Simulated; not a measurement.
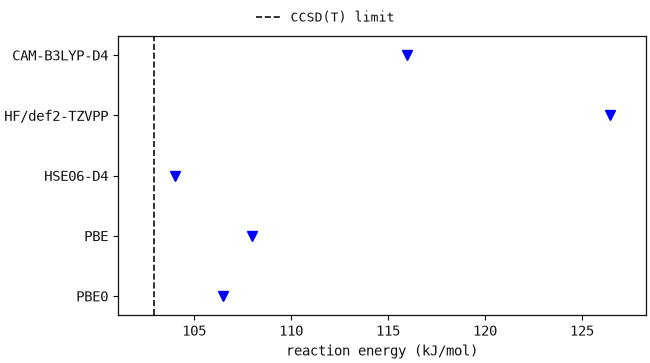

Electronic reaction energy of CH₃BFN (FB1CN1) + CH₄ (C) → C₂H₆BN (CB1CN1) + HF (F) (SMILES in brackets) at several levels (functionals in def2-TZVPP unless a basis is named), isolated molecules at PBE0-D4 triple-zeta geometries, minima by their frequencies, no zero-point or thermal terms. The line is frozen-core CCSD(T) at the basis limit (MP2 extrapolated from triple and quadruple zeta, plus CCSD(T) less MP2 in a smaller set). No dispersion term is added to PBE and PBE0.

> Which level comes closest to the line (CCSD(T) limit), and which misses most?

Closest HSE06-D4 (104.0 kJ/mol), against 102.9 kJ/mol; farthest HF/def2-TZVPP (126.4 kJ/mol).

> Give the values.

```
        level  kJ/mol  less CCSD(T) limit
 CAM-B3LYP-D4   116.0                13.0
HF/def2-TZVPP   126.4                23.5
     HSE06-D4   104.0                 1.1
          PBE   108.0                 5.0
         PBE0   106.5                 3.6
CCSD(T) limit   102.9                 0.0
```
